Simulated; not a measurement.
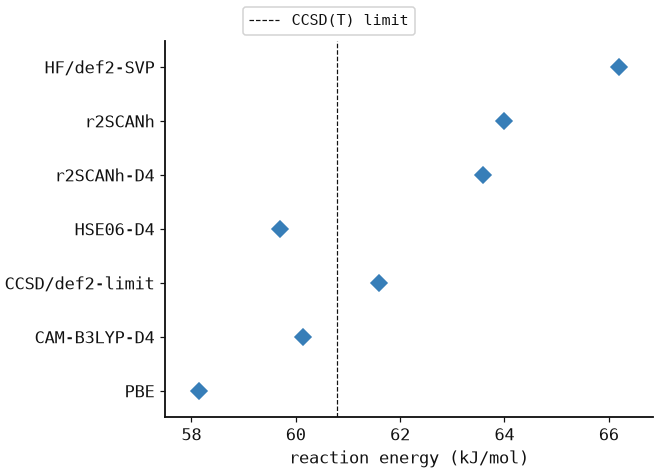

Electronic reaction energy of C₂H₇BOS (COB(C)S) + CH₆S₂Si (C[SiH](S)S) → C₂H₈S₂Si (CS[SiH](C)S) + CH₅BOS (COBS) (SMILES in brackets) at several levels (functionals in def2-TZVPP unless a basis is named), isolated molecules at PBE0-D4 triple-zeta geometries, minima by their frequencies, no zero-point or thermal terms. The line is frozen-core CCSD(T) at the basis limit (MP2 extrapolated from triple and quadruple zeta, plus CCSD(T) less MP2 in a smaller set). No dispersion term is added to r2SCANh and PBE. The distance of HF/def2-SVP to the limit includes basis error.

Question: Which level comes closest to the line (CCSD(T) limit), and which misses most?

Answer: Closest CAM-B3LYP-D4 (60.1 kJ/mol), against 60.8 kJ/mol; farthest HF/def2-SVP (66.2 kJ/mol).

Question: What do zero-point energy and temperature add?

Answer: Zero-point change 4.4 kJ/mol; at 298.15 K and 1 bar the CCSD(T) limit plus thermal terms gives an enthalpy of reaction of 64.8 and a free energy of 66.7 kJ/mol (harmonic PBE0-D4 modes, ideal gas).

Known limits of this run: one conformer of each flexible molecule.
